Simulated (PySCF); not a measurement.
# C2H3BN2Se: core binding energies at several levels of theory, part 2 of 4

PySCF 2.14.0. Atoms count from 0. The steps go on from the part before.

## Step 5: Core holes by ΔSCF: PBE0, X2C

What the job is given:

```
{"job": {"kind": "xps", "xc": "PBE0"}, "charge": 0, "multiplicity": 1}
N     -1.589531     1.505571    -1.933742
C     -1.263668     0.489670    -1.477844
B     -0.814247    -0.882728    -0.847165
N      0.202664    -0.533189     0.262378
C      0.959332    -0.253662     1.086055
Se     2.165528     0.105677     2.406600
H     -1.730586    -1.466813    -0.294167
H     -0.218482    -1.591449    -1.640562
H      2.064319     1.556458     2.160493
```

With the program's defaults for keys left out, this is: delta-SCF UKS PBE0, pcX-2 on the ionised atom, pcseg-1 elsewhere, spin-free X2C.

Standard output:

```text
ground state, core basis on atom 0 (N), 143 functions
  cycle   1  E = -2635.11878636  |g| = 4.70e-01
  cycle   2  E = -2634.96544616  |g| = 9.78e-01
  cycle   3  E = -2635.18624778  |g| = 9.64e-02
  cycle   4  E = -2635.18823919  |g| = 5.23e-02
  cycle   5  E = -2635.18866320  |g| = 2.74e-02
  cycle   6  E = -2635.18884285  |g| = 7.07e-03
  cycle   7  E = -2635.18885315  |g| = 1.55e-03
  cycle   8  E = -2635.18885422  |g| = 1.61e-04
  E(ground) = -2635.19127702 Eh
hole in N 1s of atom 0
  cycle   1  E = -2619.66637218  |g| = 1.85e+00
  cycle   2  E = -2618.33630498  |g| = 2.22e+00
  cycle   3  E = -2620.22845421  |g| = 4.92e-01
  cycle   4  E = -2620.34369827  |g| = 1.99e-01
  cycle   5  E = -2620.34569528  |g| = 1.98e-01
  cycle   6  E = -2620.36215920  |g| = 3.03e-02
  cycle   7  E = -2620.36275799  |g| = 9.88e-03
  cycle   8  E = -2620.36291670  |g| = 6.33e-03
  cycle   9  E = -2620.36298951  |g| = 4.77e-03
  cycle  10  E = -2620.36301680  |g| = 8.30e-04
  cycle  11  E = -2620.36301760  |g| = 2.44e-04
  E(ion) = -2620.36546492 Eh   <S^2> = 0.7832   hole on atom = 1.000   binding energy = 403.431 eV
ground state, core basis on atom 1 (C), 143 functions
  cycle   1  E = -2635.18036988  |g| = 6.76e-02
  cycle   2  E = -2635.17907907  |g| = 8.51e-02
  cycle   3  E = -2635.18028253  |g| = 4.06e-02
  cycle   4  E = -2635.18062541  |g| = 8.79e-03
  cycle   5  E = -2635.18064232  |g| = 6.08e-04
  cycle   6  E = -2635.18064132  |g| = 9.04e-05
  E(ground) = -2635.18306470 Eh
hole in C 1s of atom 1
  cycle   1  E = -2623.97396091  |g| = 1.51e+00
  cycle   2  E = -2621.72800111  |g| = 2.09e+00
  cycle   3  E = -2624.21800338  |g| = 6.63e-01
  cycle   4  E = -2624.40542787  |g| = 5.05e-01
  cycle   5  E = -2624.50001435  |g| = 1.54e-01
  cycle   6  E = -2624.50954353  |g| = 6.47e-02
  cycle   7  E = -2624.51099789  |g| = 3.14e-02
  cycle   8  E = -2624.51147180  |g| = 7.59e-03
  cycle   9  E = -2624.51156802  |g| = 4.13e-03
  cycle  10  E = -2624.51162916  |g| = 3.24e-03
  cycle  11  E = -2624.51165438  |g| = 1.16e-03
  cycle  12  E = -2624.51166029  |g| = 3.05e-04
  E(ion) = -2624.51408899 Eh   <S^2> = 0.8006   hole on atom = 1.000   binding energy = 290.318 eV
ground state, core basis on atom 2 (B), 143 functions
  cycle   1  E = -2635.16996657  |g| = 4.58e-02
  cycle   2  E = -2635.16995712  |g| = 1.51e-02
  cycle   3  E = -2635.16989431  |g| = 2.30e-02
  cycle   4  E = -2635.17000505  |g| = 3.78e-03
  cycle   5  E = -2635.17000869  |g| = 4.09e-04
  E(ground) = -2635.17231297 Eh
hole in B 1s of atom 2
  cycle   1  E = -2627.58578994  |g| = 1.18e+00
  cycle   2  E = -2627.17931604  |g| = 1.34e+00
  cycle   3  E = -2627.80572325  |g| = 6.69e-01
  cycle   4  E = -2627.96664001  |g| = 2.96e-01
  cycle   5  E = -2628.00341839  |g| = 3.44e-02
  cycle   6  E = -2628.00392182  |g| = 1.61e-02
  cycle   7  E = -2628.00401037  |g| = 8.44e-03
  cycle   8  E = -2628.00404256  |g| = 1.40e-03
  cycle   9  E = -2628.00404617  |g| = 6.35e-04
  cycle  10  E = -2628.00404617  |g| = 3.61e-04
  E(ion) = -2628.00633979 Eh   <S^2> = 0.7616   hole on atom = 1.000   binding energy = 194.996 eV
ground state, core basis on atom 3 (N), 143 functions
  cycle   1  E = -2635.18951923  |g| = 7.53e-02
  cycle   2  E = -2635.18914343  |g| = 4.90e-02
  cycle   3  E = -2635.18891258  |g| = 5.92e-02
  cycle   4  E = -2635.18963302  |g| = 8.09e-03
  cycle   5  E = -2635.18964751  |g| = 1.72e-03
  cycle   6  E = -2635.18964866  |g| = 3.53e-04
  E(ground) = -2635.19193932 Eh
hole in N 1s of atom 3
  cycle   1  E = -2619.51479109  |g| = 1.87e+00
  cycle   2  E = -2616.66359886  |g| = 2.70e+00
  cycle   3  E = -2619.62231494  |g| = 9.88e-01
  cycle   4  E = -2620.09055344  |g| = 5.77e-01
  cycle   5  E = -2620.20507446  |g| = 2.25e-01
  cycle   6  E = -2620.21920392  |g| = 1.51e-01
  cycle   7  E = -2620.22917626  |g| = 1.98e-02
  cycle   8  E = -2620.22942823  |g| = 6.16e-03
  cycle   9  E = -2620.22947169  |g| = 2.93e-03
  cycle  10  E = -2620.22948814  |g| = 1.94e-03
  cycle  11  E = -2620.22949856  |g| = 9.06e-04
  cycle  12  E = -2620.22950018  |g| = 3.11e-04
  E(ion) = -2620.23178845 Eh   <S^2> = 0.7809   hole on atom = 1.000   binding energy = 407.086 eV
ground state, core basis on atom 4 (C), 143 functions
  cycle   1  E = -2635.18393291  |g| = 7.59e-02
  cycle   2  E = -2635.18166334  |g| = 1.15e-01
  cycle   3  E = -2635.18420159  |g| = 3.39e-02
  cycle   4  E = -2635.18441424  |g| = 1.20e-02
  cycle   5  E = -2635.18444855  |g| = 9.10e-04
  cycle   6  E = -2635.18444669  |g| = 2.19e-04
  E(ground) = -2635.18670194 Eh
hole in C 1s of atom 4
  cycle   1  E = -2623.81308879  |g| = 1.52e+00
  cycle   2  E = -2613.93937319  |g| = 3.55e+00
  cycle   3  E = -2621.24278358  |g| = 1.74e+00
  cycle   4  E = -2624.22820129  |g| = 4.69e-01
  cycle   5  E = -2624.37327326  |g| = 1.71e-01
  cycle   6  E = -2624.36778346  |g| = 2.15e-01
  cycle   7  E = -2624.39005073  |g| = 3.39e-02
  cycle   8  E = -2624.39059477  |g| = 1.26e-02
  cycle   9  E = -2624.39070254  |g| = 1.11e-02
  cycle  10  E = -2624.39078245  |g| = 4.39e-03
  cycle  11  E = -2624.39083003  |g| = 2.55e-03
  cycle  12  E = -2624.39083963  |g| = 1.16e-03
  cycle  13  E = -2624.39084294  |g| = 4.19e-04
  E(ion) = -2624.39311292 Eh   <S^2> = 0.8109   hole on atom = 1.000   binding energy = 293.709 eV
```

It took 48 s on 1 thread of Arm Neoverse V1, shared host; peak memory 0.54 GiB.

The holes in one table. −ε is the ground-state orbital energy:

```
     hole  stands for                       environment  ΔSCF (eV)  −ε (eV)   ⟨S²⟩
N1s on N0          N0                  nitrile nitrogen     403.43    390.5  0.783
C1s on C1          C1                    nitrile carbon     290.32    278.0  0.801
B1s on B2          B2         boron bonded to C, N, 2 H     195.00    184.3  0.762
N1s on N3          N3  donor nitrogen of a Lewis adduct     407.09    394.6  0.781
C1s on C4          C4             nitrilium-type carbon     293.71    282.4  0.811
```

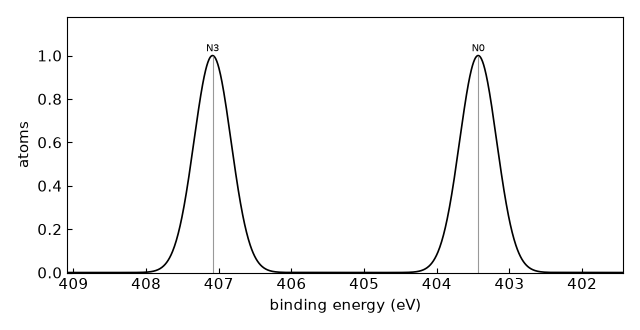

The N1s photoelectron lines, weighted by the number of atoms. Lines are broadened to a width of 0.60 eV (Gaussian).

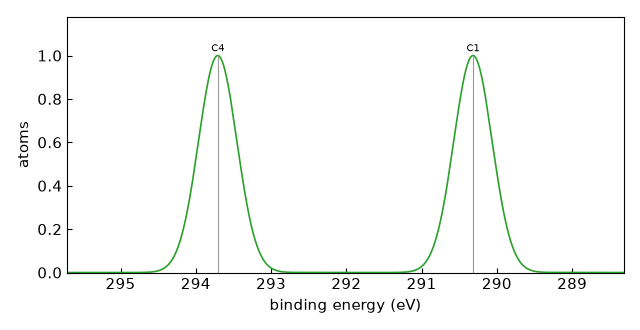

The C1s photoelectron lines, weighted by the number of atoms. Lines are broadened to a width of 0.60 eV (Gaussian).

## Step 6: Core holes by ΔSCF: PBE, X2C

Same as in step 5 but for these lines:

```diff
@@ -1,2 +1,2 @@
-{"job": {"kind": "xps", "xc": "PBE0"}, "charge": 0, "multiplicity": 1}
+{"job": {"kind": "xps", "xc": "PBE"}, "charge": 0, "multiplicity": 1}
 N     -1.589531     1.505571    -1.933742
```

Level: delta-SCF UKS PBE, pcX-2 on the ionised atom, pcseg-1 elsewhere, spin-free X2C.

Standard output:

```text
ground state, core basis on atom 0 (N), 143 functions
  cycle   1  E = -2635.05250126  |g| = 4.79e-01
  cycle   2  E = -2633.30236231  |g| = 2.34e+00
  cycle   3  E = -2635.09606122  |g| = 3.40e-01
  cycle   4  E = -2635.09505836  |g| = 3.78e-01
  cycle   5  E = -2635.12429183  |g| = 7.72e-02
  cycle   6  E = -2635.12585325  |g| = 2.14e-02
  cycle   7  E = -2635.12594981  |g| = 8.62e-03
  cycle   8  E = -2635.12596815  |g| = 2.76e-03
  cycle   9  E = -2635.12597122  |g| = 8.63e-04
  cycle  10  E = -2635.12596985  |g| = 3.90e-04
  E(ground) = -2635.12932953 Eh
hole in N 1s of atom 0
  cycle   1  E = -2619.61717271  |g| = 1.86e+00
  cycle   2  E = -2616.00517012  |g| = 2.82e+00
  cycle   3  E = -2616.00928474  |g| = 2.07e+00
  cycle   4  E = -2620.15506696  |g| = 5.71e-01
  cycle   5  E = -2619.90652936  |g| = 9.33e-01
  cycle   6  E = -2620.29729245  |g| = 2.01e-01
  cycle   7  E = -2620.31196987  |g| = 8.06e-02
  cycle   8  E = -2620.31478247  |g| = 1.48e-02
  cycle   9  E = -2620.31488580  |g| = 4.55e-03
  cycle  10  E = -2620.31489216  |g| = 2.95e-03
  cycle  11  E = -2620.31489970  |g| = 1.04e-03
  cycle  12  E = -2620.31489967  |g| = 4.30e-04
  E(ion) = -2620.31829097 Eh   <S^2> = 0.7719   hole on atom = 1.000   binding energy = 403.029 eV
ground state, core basis on atom 1 (C), 143 functions
  cycle   1  E = -2635.11716294  |g| = 8.41e-02
  cycle   2  E = -2635.11234888  |g| = 1.55e-01
  cycle   3  E = -2635.11654948  |g| = 6.84e-02
  cycle   4  E = -2635.11745038  |g| = 2.51e-02
  cycle   5  E = -2635.11758652  |g| = 3.76e-03
  cycle   6  E = -2635.11759184  |g| = 3.19e-04
  E(ground) = -2635.12095459 Eh
hole in C 1s of atom 1
  cycle   1  E = -2623.92419851  |g| = 1.52e+00
  cycle   2  E = -2620.69752797  |g| = 2.51e+00
  cycle   3  E = -2620.53512843  |g| = 1.81e+00
  cycle   4  E = -2624.07251829  |g| = 9.73e-01
  cycle   5  E = -2624.40719973  |g| = 3.25e-01
  cycle   6  E = -2624.43563180  |g| = 2.43e-01
  cycle   7  E = -2624.46184067  |g| = 1.01e-01
  cycle   8  E = -2624.46579118  |g| = 3.19e-02
  cycle   9  E = -2624.46636328  |g| = 9.88e-03
  cycle  10  E = -2624.46641788  |g| = 4.11e-03
  cycle  11  E = -2624.46643080  |g| = 1.15e-03
  cycle  12  E = -2624.46643321  |g| = 4.71e-04
  E(ion) = -2624.46980902 Eh   <S^2> = 0.7767   hole on atom = 1.000   binding energy = 289.832 eV
ground state, core basis on atom 2 (B), 143 functions
  cycle   1  E = -2635.10721639  |g| = 5.67e-02
  cycle   2  E = -2635.10711432  |g| = 2.50e-02
  cycle   3  E = -2635.10661690  |g| = 5.36e-02
  cycle   4  E = -2635.10725120  |g| = 8.35e-03
  cycle   5  E = -2635.10727075  |g| = 9.60e-04
  cycle   6  E = -2635.10726861  |g| = 5.20e-04
  cycle   7  E = -2635.10726948  |g| = 2.74e-04
  E(ground) = -2635.11048568 Eh
hole in B 1s of atom 2
  cycle   1  E = -2627.53265297  |g| = 1.19e+00
  cycle   2  E = -2625.11318527  |g| = 2.34e+00
  cycle   3  E = -2627.36090723  |g| = 1.11e+00
  cycle   4  E = -2627.82636446  |g| = 5.49e-01
  cycle   5  E = -2627.94153064  |g| = 1.45e-01
  cycle   6  E = -2627.94984417  |g| = 1.01e-01
  cycle   7  E = -2627.95515173  |g| = 3.09e-02
  cycle   8  E = -2627.95543663  |g| = 1.71e-02
  cycle   9  E = -2627.95557558  |g| = 2.77e-03
  cycle  10  E = -2627.95557916  |g| = 5.60e-04
  cycle  11  E = -2627.95557884  |g| = 1.70e-04
  E(ion) = -2627.95877511 Eh   <S^2> = 0.7601   hole on atom = 1.000   binding energy = 194.608 eV
ground state, core basis on atom 3 (N), 143 functions
  cycle   1  E = -2635.12584059  |g| = 9.46e-02
  cycle   2  E = -2635.12403524  |g| = 9.68e-02
  cycle   3  E = -2635.12327325  |g| = 1.14e-01
  cycle   4  E = -2635.12590648  |g| = 2.46e-02
  cycle   5  E = -2635.12605598  |g| = 5.82e-03
  cycle   6  E = -2635.12606286  |g| = 1.40e-03
  cycle   7  E = -2635.12606218  |g| = 2.20e-04
  E(ground) = -2635.12925454 Eh
hole in N 1s of atom 3
  cycle   1  E = -2619.47341108  |g| = 1.89e+00
  cycle   2  E = -2613.15637912  |g| = 3.46e+00
  cycle   3  E = -2615.46331445  |g| = 2.26e+00
  cycle   4  E = -2615.93507055  |g| = 1.87e+00
  cycle   5  E = -2620.01802912  |g| = 4.77e-01
  cycle   6  E = -2620.10725648  |g| = 3.68e-01
  cycle   7  E = -2620.14678128  |g| = 2.44e-01
  cycle   8  E = -2620.17130918  |g| = 1.95e-01
  cycle   9  E = -2620.18661228  |g| = 9.14e-02
  cycle  10  E = -2620.19085461  |g| = 3.09e-02
  cycle  11  E = -2620.19145708  |g| = 5.09e-03
  cycle  12  E = -2620.19147269  |g| = 3.04e-03
  cycle  13  E = -2620.19148109  |g| = 3.72e-04
  E(ion) = -2620.19467700 Eh   <S^2> = 0.7682   hole on atom = 1.000   binding energy = 406.391 eV
ground state, core basis on atom 4 (C), 143 functions
  cycle   1  E = -2635.11944116  |g| = 9.33e-02
  cycle   2  E = -2635.11166971  |g| = 1.98e-01
  cycle   3  E = -2635.11942638  |g| = 5.82e-02
  cycle   4  E = -2635.11990488  |g| = 3.40e-02
  cycle   5  E = -2635.12017711  |g| = 3.64e-03
  cycle   6  E = -2635.12018221  |g| = 1.04e-03
  cycle   7  E = -2635.12018315  |g| = 3.04e-04
  E(ground) = -2635.12331838 Eh
hole in C 1s of atom 4
  cycle   1  E = -2623.77512313  |g| = 1.53e+00
  cycle   2  E = -2612.27030862  |g| = 3.54e+00
  cycle   3  E = -2615.70636654  |g| = 2.58e+00
  cycle   4  E = -2624.08052597  |g| = 6.98e-01
  cycle   5  E = -2620.99305022  |g| = 2.26e+00
  cycle   6  E = -2624.26923291  |g| = 3.91e-01
  cycle   7  E = -2624.34230586  |g| = 1.90e-01
  cycle   8  E = -2624.35647511  |g| = 7.00e-02
  cycle   9  E = -2624.35627471  |g| = 7.07e-02
  cycle  10  E = -2624.35890164  |g| = 1.03e-02
  cycle  11  E = -2624.35897751  |g| = 2.67e-03
  cycle  12  E = -2624.35898190  |g| = 1.49e-03
  cycle  13  E = -2624.35898342  |g| = 5.38e-04
  cycle  14  E = -2624.35898417  |g| = 1.31e-04
  E(ion) = -2624.36214789 Eh   <S^2> = 0.7886   hole on atom = 1.000   binding energy = 292.826 eV
```

Run time: 21 s. Hardware: 1 thread of Arm Neoverse V1, shared host; peak memory 0.5 GiB.

Binding energies by hole, beside the orbital energy of the ground state; the difference holds orbital relaxation and, for a density functional, its self-interaction error:

```
     hole  stands for                       environment  ΔSCF (eV)  −ε (eV)   ⟨S²⟩
N1s on N0          N0                  nitrile nitrogen     403.03    379.6  0.772
C1s on C1          C1                    nitrile carbon     289.83    268.7  0.777
B1s on B2          B2         boron bonded to C, N, 2 H     194.61    176.7  0.760
N1s on N3          N3  donor nitrogen of a Lewis adduct     406.39    383.5  0.768
C1s on C4          C4             nitrilium-type carbon     292.83    272.8  0.789
```

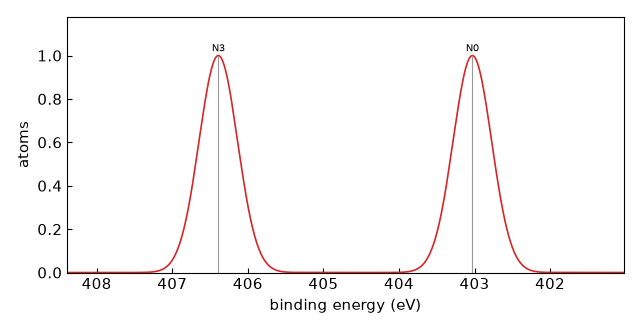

The N1s photoelectron lines, weighted by the number of atoms. Lines are broadened to a width of 0.60 eV (Gaussian).

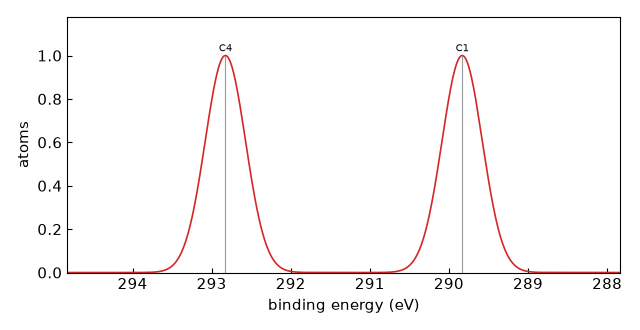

The C1s photoelectron lines, weighted by the number of atoms. Lines are broadened to a width of 0.60 eV (Gaussian).

## Step 7: X-ray photoelectron lines: HF, X2C

Same as in step 6 but for these lines:

```diff
@@ -1,2 +1,2 @@
-{"job": {"kind": "xps", "xc": "PBE"}, "charge": 0, "multiplicity": 1}
+{"job": {"kind": "xps", "xc": "HF"}, "charge": 0, "multiplicity": 1}
 N     -1.589531     1.505571    -1.933742
```

With the program's defaults for keys left out, this is: delta-SCF UKS HF, pcX-2 on the ionised atom, pcseg-1 elsewhere, spin-free X2C.

Standard output:

```text
ground state, core basis on atom 0 (N), 143 functions
  cycle   1  E = -2632.53378223  |g| = 6.36e-01
  cycle   2  E = -2632.62887662  |g| = 4.61e-01
  cycle   3  E = -2632.67492371  |g| = 8.42e-02
  cycle   4  E = -2632.67782247  |g| = 3.49e-02
  cycle   5  E = -2632.67822189  |g| = 7.61e-03
  cycle   6  E = -2632.67825600  |g| = 3.29e-03
  cycle   7  E = -2632.67826134  |g| = 1.49e-03
  cycle   8  E = -2632.67826236  |g| = 7.25e-04
  cycle   9  E = -2632.67826285  |g| = 3.08e-04
  E(ground) = -2632.67826285 Eh
hole in N 1s of atom 0
  cycle   1  E = -2617.14336823  |g| = 1.82e+00
  cycle   2  E = -2617.42443599  |g| = 1.21e+00
  cycle   3  E = -2617.82385435  |g| = 2.11e-01
  cycle   4  E = -2617.84060553  |g| = 5.75e-02
  cycle   5  E = -2617.84263330  |g| = 2.89e-02
  cycle   6  E = -2617.84371705  |g| = 2.29e-02
  cycle   7  E = -2617.84542921  |g| = 1.67e-02
  cycle   8  E = -2617.84726360  |g| = 8.99e-03
  cycle   9  E = -2617.84756170  |g| = 1.64e-03
  cycle  10  E = -2617.84756729  |g| = 8.23e-04
  cycle  11  E = -2617.84756875  |g| = 5.35e-04
  cycle  12  E = -2617.84756963  |g| = 3.80e-04
  E(ion) = -2617.84756963 Eh   <S^2> = 0.9364   hole on atom = 1.000   binding energy = 403.564 eV
ground state, core basis on atom 1 (C), 143 functions
  cycle   1  E = -2632.67011171  |g| = 3.11e-02
  cycle   2  E = -2632.67018049  |g| = 1.70e-02
  cycle   3  E = -2632.67023489  |g| = 6.39e-03
  cycle   4  E = -2632.67024333  |g| = 7.53e-04
  cycle   5  E = -2632.67024345  |g| = 3.17e-04
  E(ground) = -2632.67024345 Eh
hole in C 1s of atom 1
  cycle   1  E = -2621.45307109  |g| = 1.48e+00
  cycle   2  E = -2621.64946477  |g| = 9.80e-01
  cycle   3  E = -2621.94308034  |g| = 3.14e-01
  cycle   4  E = -2621.98094521  |g| = 5.91e-02
  cycle   5  E = -2621.98357027  |g| = 3.07e-02
  cycle   6  E = -2621.98507717  |g| = 2.89e-02
  cycle   7  E = -2621.98725052  |g| = 2.81e-02
  cycle   8  E = -2621.98946727  |g| = 2.78e-02
  cycle   9  E = -2621.99802235  |g| = 4.20e-02
  cycle  10  E = -2622.00164988  |g| = 7.99e-03
  cycle  11  E = -2622.00206600  |g| = 1.36e-03
  cycle  12  E = -2622.00202726  |g| = 3.02e-03
  cycle  13  E = -2622.00207069  |g| = 7.76e-04
  cycle  14  E = -2622.00207346  |g| = 5.83e-04
  cycle  15  E = -2622.00207412  |g| = 6.76e-04
  cycle  16  E = -2622.00207614  |g| = 7.43e-04
  cycle  17  E = -2622.00207890  |g| = 2.56e-04
  E(ion) = -2622.00207890 Eh   <S^2> = 1.3481   hole on atom = 1.000   binding energy = 290.296 eV
ground state, core basis on atom 2 (B), 143 functions
  cycle   1  E = -2632.65858864  |g| = 2.35e-02
  cycle   2  E = -2632.65866570  |g| = 3.80e-03
  cycle   3  E = -2632.65867058  |g| = 1.87e-03
  cycle   4  E = -2632.65867143  |g| = 6.68e-04
  cycle   5  E = -2632.65867157  |g| = 1.97e-04
  E(ground) = -2632.65867157 Eh
hole in B 1s of atom 2
  cycle   1  E = -2625.06802353  |g| = 1.16e+00
  cycle   2  E = -2625.36529550  |g| = 4.98e-01
  cycle   3  E = -2625.45870271  |g| = 2.01e-01
  cycle   4  E = -2625.47495496  |g| = 5.95e-02
  cycle   5  E = -2625.47662864  |g| = 1.33e-02
  cycle   6  E = -2625.47690907  |g| = 8.62e-03
  cycle   7  E = -2625.47711427  |g| = 4.78e-03
  cycle   8  E = -2625.47719177  |g| = 3.30e-03
  cycle   9  E = -2625.47722033  |g| = 2.92e-03
  cycle  10  E = -2625.47724927  |g| = 2.76e-03
  cycle  11  E = -2625.47732502  |g| = 2.39e-03
  cycle  12  E = -2625.47746605  |g| = 1.56e-03
  cycle  13  E = -2625.47751135  |g| = 1.12e-03
  cycle  14  E = -2625.47752453  |g| = 9.27e-04
  cycle  15  E = -2625.47753339  |g| = 7.59e-04
  cycle  16  E = -2625.47754082  |g| = 5.98e-04
  cycle  17  E = -2625.47754468  |g| = 4.53e-04
  E(ion) = -2625.47754468 Eh   <S^2> = 0.8203   hole on atom = 1.000   binding energy = 195.408 eV
ground state, core basis on atom 3 (N), 143 functions
  cycle   1  E = -2632.68045545  |g| = 3.46e-02
  cycle   2  E = -2632.68059452  |g| = 7.85e-03
  cycle   3  E = -2632.68060220  |g| = 6.41e-03
  cycle   4  E = -2632.68061024  |g| = 6.77e-04
  cycle   5  E = -2632.68061042  |g| = 3.51e-04
  E(ground) = -2632.68061042 Eh
hole in N 1s of atom 3
  cycle   1  E = -2616.98452058  |g| = 1.84e+00
  cycle   2  E = -2617.23740079  |g| = 1.24e+00
  cycle   3  E = -2617.68070293  |g| = 1.98e-01
  cycle   4  E = -2617.69533272  |g| = 6.89e-02
  cycle   5  E = -2617.69780220  |g| = 2.85e-02
  cycle   6  E = -2617.69901376  |g| = 2.11e-02
  cycle   7  E = -2617.70019781  |g| = 1.59e-02
  cycle   8  E = -2617.70145722  |g| = 1.09e-02
  cycle   9  E = -2617.70197994  |g| = 3.58e-03
  cycle  10  E = -2617.70202049  |g| = 1.40e-03
  cycle  11  E = -2617.70202658  |g| = 8.87e-04
  cycle  12  E = -2617.70203040  |g| = 5.98e-04
  cycle  13  E = -2617.70203229  |g| = 4.90e-04
  E(ion) = -2617.70203229 Eh   <S^2> = 0.9156   hole on atom = 1.000   binding energy = 407.588 eV
ground state, core basis on atom 4 (C), 143 functions
  cycle   1  E = -2632.67604722  |g| = 4.06e-02
  cycle   2  E = -2632.67621490  |g| = 2.60e-02
  cycle   3  E = -2632.67634482  |g| = 7.18e-03
  cycle   4  E = -2632.67635605  |g| = 1.01e-03
  cycle   5  E = -2632.67635629  |g| = 4.40e-04
  E(ground) = -2632.67635629 Eh
hole in C 1s of atom 4
  cycle   1  E = -2621.27067772  |g| = 1.49e+00
  cycle   2  E = -2621.35229746  |g| = 1.14e+00
  cycle   3  E = -2621.80293047  |g| = 2.60e-01
  cycle   4  E = -2621.83012777  |g| = 9.26e-02
  cycle   5  E = -2621.83459088  |g| = 3.38e-02
  cycle   6  E = -2621.83680432  |g| = 3.01e-02
  cycle   7  E = -2621.83881381  |g| = 2.90e-02
  cycle   8  E = -2621.84130630  |g| = 2.85e-02
  cycle   9  E = -2621.84986260  |g| = 2.27e-02
  cycle  10  E = -2621.85172735  |g| = 2.79e-02
  cycle  11  E = -2621.85165618  |g| = 1.96e-02
  cycle  12  E = -2621.85439324  |g| = 6.48e-03
  cycle  13  E = -2621.85464756  |g| = 1.58e-03
  cycle  14  E = -2621.85464996  |g| = 1.44e-03
  cycle  15  E = -2621.85466044  |g| = 5.97e-04
  cycle  16  E = -2621.85466262  |g| = 5.31e-04
  cycle  17  E = -2621.85466613  |g| = 4.52e-04
  E(ion) = -2621.85466613 Eh   <S^2> = 1.4160   hole on atom = 1.000   binding energy = 294.473 eV
```

Run time: 38 s. Hardware: 1 thread of Arm Neoverse V1, shared host; peak memory 0.55 GiB.

Binding energies by hole, beside the orbital energy of the ground state; the difference holds orbital relaxation and, for a density functional, its self-interaction error:

```
     hole  stands for                       environment          ΔSCF (eV)  −ε (eV)   ⟨S²⟩
N1s on N0          N0                  nitrile nitrogen  403.56 (doubtful)    422.7  0.936
C1s on C1          C1                    nitrile carbon  290.30 (doubtful)    305.2  1.348
B1s on B2          B2         boron bonded to C, N, 2 H             195.41    206.5  0.820
N1s on N3          N3  donor nitrogen of a Lewis adduct  407.59 (doubtful)    427.1  0.916
C1s on C4          C4             nitrilium-type carbon  294.47 (doubtful)    310.4  1.416
```

Doubtful: the ion did not converge, its hole moved, or its ⟨S²⟩ is well above 0.75.

(Continued in part 3 of 4.)
